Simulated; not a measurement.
**CH4O···H (doublet): density, localisation and related maps**

Input

```
crystal:
  periodic: [false, false, false]
  atoms:
    - {symbol: H, position_ang: [-0.665864, -0.721190, 0.381613]}
    - {symbol: C, position_ang: [0.352942, -0.347028, 0.542209]}
    - {symbol: O, position_ang: [0.755674, 0.559603, -0.458184]}
    - {symbol: H, position_ang: [-2.055476, 0.302965, -2.070183]}
    - {symbol: H, position_ang: [1.035752, -1.195912, 0.498130]}
    - {symbol: H, position_ang: [0.412972, 0.086909, 1.548031]}
    - {symbol: H, position_ang: [0.164000, 1.314652, -0.441416]}
basis:
  gaussian: {orbitals: def2-TZVPP}
magnetization: {spin_polarized: true, initial_magnetization: 1}
hamiltonian: {xc: pbe0, dispersion: d4}
output: {orbitals: {seedname: orbitals}}
```

Command:

```sh
dft run in.yaml --threads 2 --pin off --events-out ev --progress --plain --max-ram 4352MiB
```

The reactant side of a reaction path; geometry: PBE0-D4/def2-TZVP.

Theory: UKS PBE0-D4/def2-TZVPP.

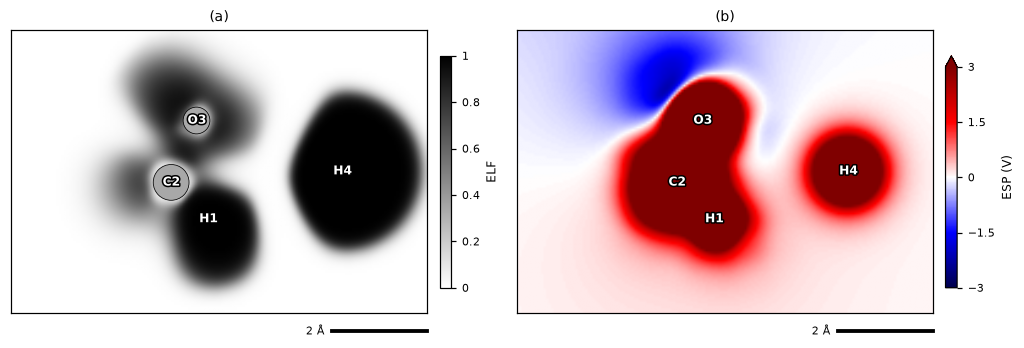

Figure 1. (a) electron localisation function; (b) molecular electrostatic potential on the plane of atoms H1, C2 and O3. Grey discs cover the atomic cores in the ELF map.

**What do the fields say about this system?**

Atoms in the plane: H, C and O. C–O (1.41 Å): the ELF peaks at about 0.90 between the atoms, as expected for a shared but strongly polarised pair. C–H (1.10 Å): the ELF climbs to about 1 towards the hydrogen, as it does in any bond to H: an ordinary covalent bond to hydrogen. The ELF also peaks beside O3, away from the bonds: non-bonding electrons, paired or unpaired. Outside the dense part of the complex the potential is most negative (−2.0 V) near O3.

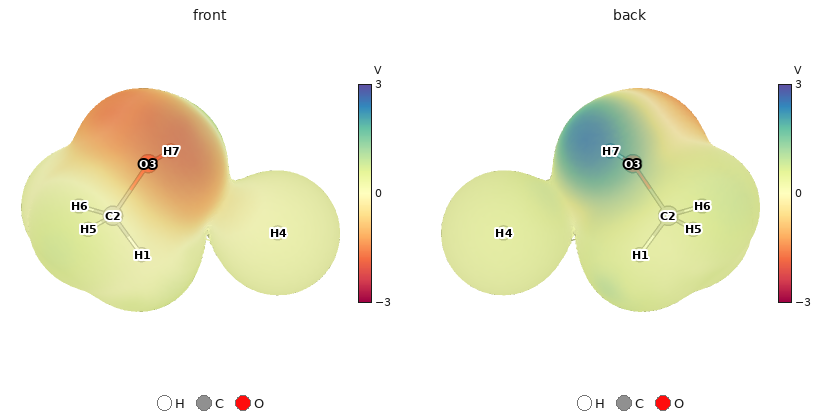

Figure 2. The electrostatic potential painted on the density surface at 0.002 e/bohr³, seen from the front and from behind; the colour scale runs from red (negative) to blue (positive).

**Describe the electrostatic potential map.**

The most negative region (about −1.6 V, or −37 kcal/mol for a unit charge) lies over O3, the most positive (about +2.3 V, or +53 kcal/mol for a unit charge) over H7. O3 is a likely acceptor of a hydrogen bond.

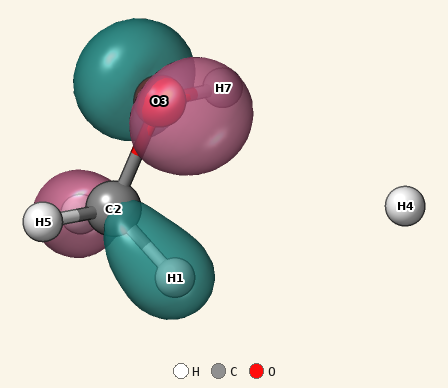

Figure 3. The HOMO (β) at ±0.2 Å⁻³ᐟ² (teal and pink are the two phases), seen at a tilt.

**Where does this orbital lie, and at what energy?**

By Hirshfeld shares it lies mainly on O3 (about 65 %), C2 (about 15 %), H6 (about 10 %) and H1 (about 10 %). Its energy is −7.90 eV.

The PBE0-D4/def2-TZVPP run behind this (7 atoms in its input) took 2.6 s of wall time on 2 threads of AMD EPYC 7R43. The host was shared, so the time is rough. The program was a development build.
